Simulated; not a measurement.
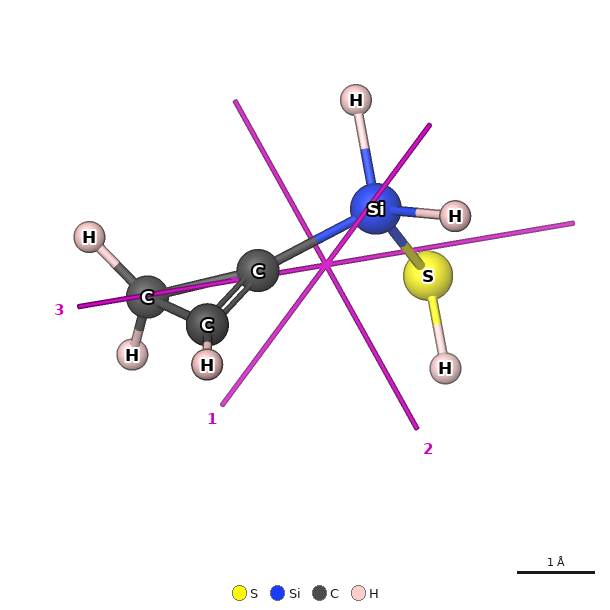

The three principal axes of inertia are drawn and numbered. Depth is shown by fading: the farther an atom, the more it takes the colour of the background. The computed structure is the end point of a PBE0-D4/def2-TZVP optimisation. No frequency run is at hand to confirm it as a minimum. Masses are those of the most abundant isotopes; constants are for the rigid equilibrium geometry.

> Which line is the a axis (least moment of inertia), which b and which c?

a is line 3, b is line 1, c is line 2; the moments are 72.2, 314, 350 u Å².

> What kind of rotor is it, and what are its rotational constants in GHz?

An asymmetric top (C1): A = 7.00, B = 1.61, C = 1.44 GHz. Ray's parameter κ is −0.94, close to the prolate limit.

Time and hardware: the PBE0-D4/def2-TZVP relaxation behind this (11 atoms in its input) took 14 s on 4 threads of AMD EPYC 9R45. The host was shared, so the time is rough. The program was a development build.
